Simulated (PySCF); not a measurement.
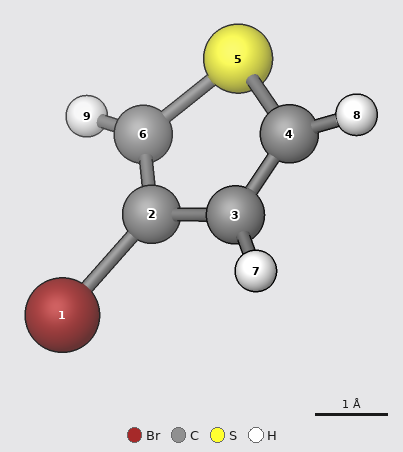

C4H3BrS, before the relaxation. A ball-and-stick model, seen at a tilt.

The start comes from MMFF94s.

All numbers below come from PBE0-D3(BJ)/def2-SVP geometry optimisation, gas phase (PySCF).

```xyz
9

Br    2.3942   -1.3432   -0.3939
C     0.8469   -0.3035   -0.1099
C    -0.4506   -0.8727   -0.1189
C    -1.4184    0.0823    0.1110
S    -0.7463    1.6440    0.3330
C     0.8471    1.0492    0.1221
H    -0.6756   -1.9192   -0.2831
H    -2.4897   -0.0576    0.1601
H     1.6924    1.7206    0.1796
```

> What does the optimiser find from here?

The energy falls by 0.30 kcal/mol in 5 geometry steps. Largest force component: 0.66 eV/Å at the start, 0.015 eV/Å at the end. The largest move after the best rigid fit is that of Br1, 0.026 Å. Largest moves by element: Br 0.026 Å, H 0.025 Å, C 0.015 Å, S 0.006 Å. Some distances before and after: C3–C4 1.379 → 1.368 Å, Br1–C2 1.886 → 1.875 Å, C2–C3 1.417 → 1.425 Å, C3–H7 1.083 → 1.090 Å.

Step by step:

| step | E − E(0), kcal/mol | largest force component, eV/Å |
| --- | --- | --- |
| 0 | 0.00 | 0.6572 |
| 1 | 0.23 | 0.4478 |
| 2 | -0.06 | 0.2896 |
| 3 | -0.25 | 0.1231 |
| 4 | -0.29 | 0.0420 |
| 5 | -0.30 | 0.0151 |

Final geometry:

```xyz
9

Br    2.3943   -1.3173   -0.3904
C     0.8418   -0.3033   -0.1106
C    -0.4654   -0.8704   -0.1170
C    -1.4235    0.0796    0.1110
S    -0.7430    1.6407    0.3297
C     0.8536    1.0468    0.1222
H    -0.6697   -1.9276   -0.2844
H    -2.5028   -0.0582    0.1615
H     1.7148    1.7098    0.1780
```

Run time: the PBE0-D3(BJ)/def2-SVP geometry optimisation behind this (9 atoms in its input) needed 56 s of wall time on one thread (processor not recorded).
